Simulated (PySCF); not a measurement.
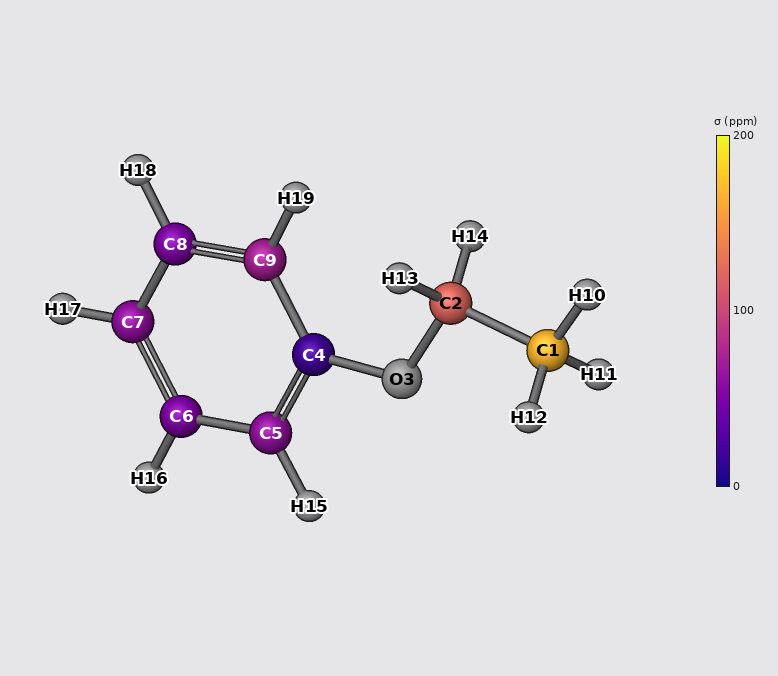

Atoms are coloured by their isotropic NMR shieldings (C only, the others grey). Computed geometry: GFN2-xTB optimisation. No frequency run is at hand to confirm it as a minimum. Method: GIAO PBE0/pcSseg-1 NMR shielding, non-relativistic, gas phase (PySCF 2.14.0).

Give the isotropic NMR shieldings of the C atoms atom by atom.

| atom | σ (ppm) |
| --- | --- |
| C1 | 169.2 |
| C2 | 121.9 |
| C4 | 20.8 |
| C5 | 63.3 |
| C6 | 51.9 |
| C7 | 61.8 |
| C8 | 52.3 |
| C9 | 74.1 |

The PBE0/pcSseg-1 NMR shielding run behind this (19 atoms in its input) took 39 s (wall time) on one thread (processor not recorded).
